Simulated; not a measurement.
Co$_{5}$Si$_{3}$: several calculations on one system

**1. Relaxation**

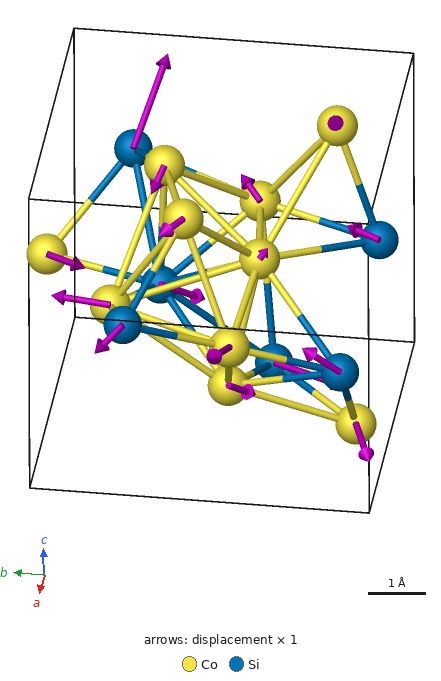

This is a relaxation of an amorphous cell of composition Co$_{5}$Si$_{3}$ (coarse preliminary run). The starting structure is drawn; purple arrows show the displacements (the part carried along by the change of the cell is left out), at their true length.

Style: ball-and-stick. Shown: the cell of the calculation, reduced to other axes, from a free direction. Lengths and directions refer to the drawn axes.

Case: the quenched liquid.

The calculation used an electronic-structure code, DFT PBE, scalar-relativistic, plane waves, PAW.

Input file:
```yaml
crystal:
  lattice:
    - [6.033846, 0.013244, 0.008948]
    - [0.013244, 5.866666, 0.129466]
    - [0.008948, 0.129466, 6.114267]
  atoms:
    - { symbol: Co, position: [0.4918780985, 0.724540097, 0.8986108459], spin: 3.0 }
    - { symbol: Co, position: [0.7951161625, 0.8513484345, 0.1807898943], spin: 3.0 }
    - { symbol: Co, position: [0.5422998789, 0.323698602, 0.7893478952], spin: 3.0 }
    - { symbol: Co, position: [0.1630423011, 0.5643933675, 0.6860556892], spin: 3.0 }
    - { symbol: Co, position: [0.3043742018, 0.7118030847, 0.2781615105], spin: 3.0 }
    - { symbol: Co, position: [0.6229822574, 0.4385483167, 0.2126369046], spin: 3.0 }
    - { symbol: Co, position: [0.0297690711, 0.1759953867, 0.2916433514], spin: 3.0 }
    - { symbol: Co, position: [0.3243109739, 0.9649810837, 0.6112240375], spin: 3.0 }
    - { symbol: Co, position: [0.9370998905, 0.1846126018, 0.8060110231], spin: 3.0 }
    - { symbol: Co, position: [0.5915255889, 0.6523282584, 0.5416735043], spin: 3.0 }
    - { symbol: Si, position: [0.8349715108, 0.5932779037, 0.8775856424] }
    - { symbol: Si, position: [0.2562958742, 0.3903920775, 0.0331329225] }
    - { symbol: Si, position: [0.1522923684, 0.9142072007, 0.9630611873] }
    - { symbol: Si, position: [0.9600803359, 0.5389422079, 0.377417694] }
    - { symbol: Si, position: [0.34337818, 0.3200238438, 0.4550400251] }
    - { symbol: Si, position: [0.7159160002, 0.0423758397, 0.5284601979] }
  symmetry: { detect: false }
basis:
  ecutwfc: 420
kpoints:
  mp_grid: { grid: [2, 2, 2], shift: [0.5, 0.5, 0.5] }
hamiltonian:
  xc: pbe
scf:
  occupations: { method: gaussian, width: 0.1 }
  lower_state_search: "off"
output:
  forces: true
  stress: true
  eigenvalues: true
  populations: true
magnetization:
  spin_polarized: true
relax:
  adjacent_minimum: "off"
  f_tol: 0.04
  max_steps: 70
  cell: { stress_tol: 0.3 }
```

Run as
```bash
dft run input.yaml --threads 2 --pin off --max-ram 5120MiB --backend cpu --events-out ev --progress --plain --runs-dir out
```

**Which element moves most?**

Silicon: up to 1.84 Å, against 1.26 Å for cobalt.

**What happened in the run?**

The atom that moves furthest relative to the cell is Si12 (1.84 Å along [−1 −1 3]). Largest moves by element: Si 1.84 Å, Co 1.26 Å. Cell: a 5.868 → 4.393 Å (−25.1 %), b 6.034 → 6.420 Å (+6.4 %), c 6.116 → 6.356 Å (+3.9 %), α 89.8° → 88.7°, β 87.5° → 95.7°, γ 89.7° → 90.6°. Volume −17.6 %. Among the contacts that change: Co1–Si15 5.057 → 2.516 Å, Co1–Co6 4.754 → 2.441 Å, Co9–Si13 4.621 → 2.359 Å, Co3–Si11 4.639 → 2.416 Å. New near contacts form: Co10–Si15 (4.20 → 2.37 Å), Co1–Co6 (4.75 → 2.44 Å), Co2–Co9 (3.07 → 2.51 Å), Co2–Si15 (4.26 → 2.39 Å). Near contacts open: Co1–Co10 (2.32 → 3.54 Å), Co1–Co3 (2.49 → 3.74 Å), Co4–Si15 (2.32 → 3.71 Å). Bond angles that change, for instance: Si12–Co9–Si16 164.7° → 80.5°, Co5–Si15–Co8 171.7° → 96.0°, Co2–Co7–Si14 134.4° → 60.5°. Over 29 accepted moves (33 points after the start) the energy falls by 337 meV per atom. Largest force component left free by the constraints: 1.2 eV/Å at the start, 0.034 eV/Å at the end. The pressure goes from −13.22 to −0.07 GPa. The line search rejected the trial steps at points 25, 29 of the run, counted from 0. The SCF was repeated twice at an unchanged geometry on a basis and grid sized afresh for the cell, which shifted the energy by 0.5 meV per atom at most. The program noted that the starting moments weren't kept. The run took 10 min on 2 threads of AMD EPYC 9R45 96-Core Processor (Zen 5) (shared host), peak memory 0.79 GiB.

Limits of the set-up: the k-point mesh may be coarse for a cell with partly filled bands; the periodic images lie only 5.9 Å apart, so the values are limited by the cell's size.

**2. Dynamics**

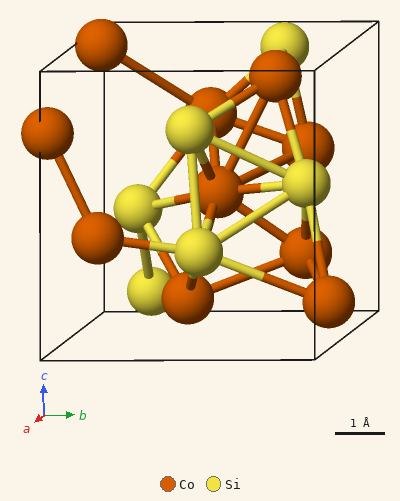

Starting frame of a dynamics run of an amorphous cell of composition Co$_{5}$Si$_{3}$ (16 atoms in the cell). It starts from the last geometry of an earlier run, with fresh velocities. Style: ball-and-stick. Shown: the simulation cell, slightly off an axis. Bonds to atoms that aren't drawn are left out.

Computed with DFT PBE, scalar-relativistic, plane waves, PAW.

Input
```yaml
crystal:
  lattice:
    - [6.033846, 0.013244, 0.008948]
    - [0.013244, 5.866666, 0.129466]
    - [0.008948, 0.129466, 6.114267]
  atoms:
    - { symbol: Co, position: [0.4944744698, 0.7366456245, 0.8925940075] }
    - { symbol: Co, position: [0.7258217735, 0.9845602993, 0.1503694742] }
    - { symbol: Co, position: [0.371170891, 0.073552843, 0.9807560087] }
    - { symbol: Co, position: [0.1269166365, 0.4147764562, 0.7019717554] }
    - { symbol: Co, position: [0.3567966567, 0.814872914, 0.2587519938] }
    - { symbol: Co, position: [0.578134697, 0.4363665486, 0.1403035152] }
    - { symbol: Co, position: [0.9342616788, 0.1914222791, 0.4088751582] }
    - { symbol: Co, position: [0.0773566791, 0.7580871762, 0.5735161519] }
    - { symbol: Co, position: [0.9245731208, 0.006636213, 0.7698964389] }
    - { symbol: Co, position: [0.5043577784, 0.5279996527, 0.494571245] }
    - { symbol: Si, position: [0.7497652327, 0.4847998925, 0.7505043232] }
    - { symbol: Si, position: [0.0699924829, 0.1848662599, 0.078258445] }
    - { symbol: Si, position: [0.1237113434, 0.683936538, 0.9321563772] }
    - { symbol: Si, position: [0.8328699262, 0.5358806733, 0.3422854575] }
    - { symbol: Si, position: [0.3341876711, 0.1980531155, 0.408925817] }
    - { symbol: Si, position: [0.5917501512, 0.8714232894, 0.537545191] }
  symmetry: { detect: false }
basis:
  ecutwfc: 420
kpoints:
  mp_grid: { grid: [1, 1, 1], shift: [0.25, 0.25, 0.25] }
hamiltonian:
  xc: pbe
scf:
  occupations: { method: fermi_dirac, width: 0.156 }
  lower_state_search: "off"
  convergence: { dr2_threshold: 1.0e-06 }
output:
  forces: true
  stress: true
md:
  timestep: 3.0
  n_steps: 250
  ensemble: nvt_langevin
  friction: 0.03
  temperature: 1810.0
  initial_velocities: maxwell_boltzmann
  seed: 88939
```

Command:
```bash
dft run input.yaml --threads 2 --pin off --max-ram 5120MiB --backend cpu --events-out ev --progress --plain --runs-dir out
```

### What does the trajectory do?

Over the second half the temperature averages 1760 K (spread ±276 K). The potential energy still changes at the end, so equilibrium isn't shown. The potential energy in the second half lies on average 131 meV per atom below the first frame. The mean pressure there is −10.9 GPa. In the second half of the run the atoms are, in the root-mean-square, this far from where they began (common drift taken out): Si 0.91 Å, Co 0.89 Å. Against the typical shortest distance between atoms in the first frame, about 2.1 Å these are large excursions, but over 750 fs one can't yet tell strong vibration from the start of diffusion. 1 of the 16 free atoms end more than three quarters of that spacing from the start. Bond changes: 3 Si–Si contacts open and close in turn; 3 Si–Si bonds form between 210 fs and 492 fs; one Si–Si bond breaks at about 264 fs.

Along the run (each row but the first and the last is the mean over the interval that it begins):

```csv
time (fs),potential energy (meV/atom),T (K),p (GPa)
0.0,0.0,1697,-1.4
75.0,-26.7,1804,-6.2
150.0,-24.5,1565,-6.5
225.0,-30.9,2048,-7.3
300.0,-126.8,1793,-8.5
375.0,-98.7,1765,-8.3
450.0,-111.4,1819,-7.3
525.0,-108.3,1854,-11.8
600.0,-163.6,1820,-15.1
675.0,-176.4,1541,-12.5
750.0,-104.5,1763,-6.8
```

The paths of the atoms:

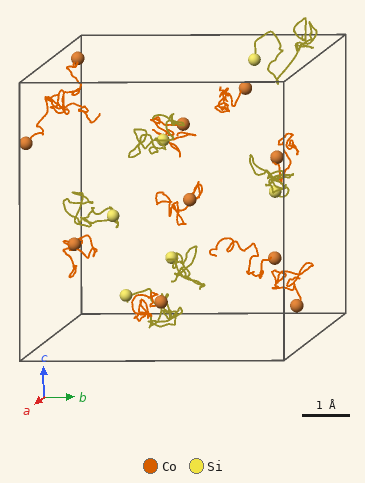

Limits of the set-up: the periodic images lie only 5.9 Å apart, so the values are limited by the cell's size.

Cost: 3.7 min on 2 threads of AMD EPYC 9R45 96-Core Processor (Zen 5), on a shared host, peak memory 0.54 GiB.

**3. Dynamics**

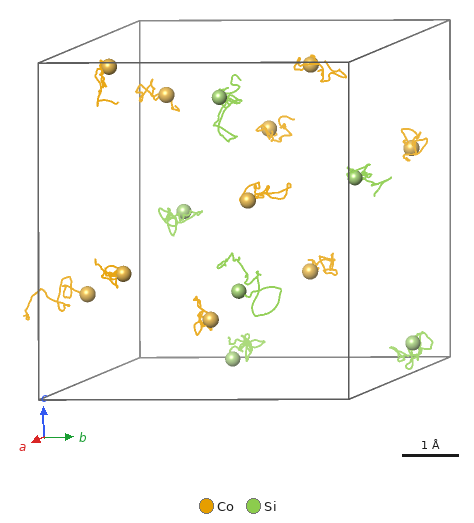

First-principles dynamics of an amorphous cell of composition Co₅Si₃ (16 atoms in the cell), 750 fs long. It starts from the last geometry of an earlier run, with fresh velocities. Lines trace each atom's path, in the colour of its element; spheres stand at the starting positions. Seen slightly off an axis in the simulation cell.

Level of theory: DFT PBE, scalar-relativistic, plane waves, PAW. Set-up: plane-wave cutoff 420 eV; k-point mesh 1 × 1 × 1; Fermi-Dirac smearing 0.087 eV; volume 1.05 times that of the reference cell; set temperature 1010 K; time step 3 fs.

### How do the atoms move?

In the second half of the run the atoms are, in the root-mean-square, this far from where they began (common drift taken out): Co 0.51 Å, Si 0.48 Å. Against the typical shortest distance between atoms in the first frame, about 2.2 Å these are large excursions, but over 750 fs one can't yet tell strong vibration from the start of diffusion. Bond changes: 5 Si–Si bonds form between 285 fs and 672 fs; 5 Si–Si bonds break between 369 fs and 696 fs. Over the second half the temperature averages 927 K (spread ±194 K). The potential energy still changes at the end, so equilibrium isn't shown. The potential energy in the second half lies on average 107 meV per atom below the first frame. The first frame is far from relaxed (forces up to 3.4 eV/Å), so much of the motion is the structure settling. The mean pressure there is −15.2 GPa.

Limits of the set-up: the periodic images lie only 5.9 Å apart, so the values are limited by the cell's size.

Cost: 3.5 min on 2 threads of AMD EPYC 9R45 96-Core Processor (Zen 5), with other jobs on the host, peak memory 0.54 GiB.
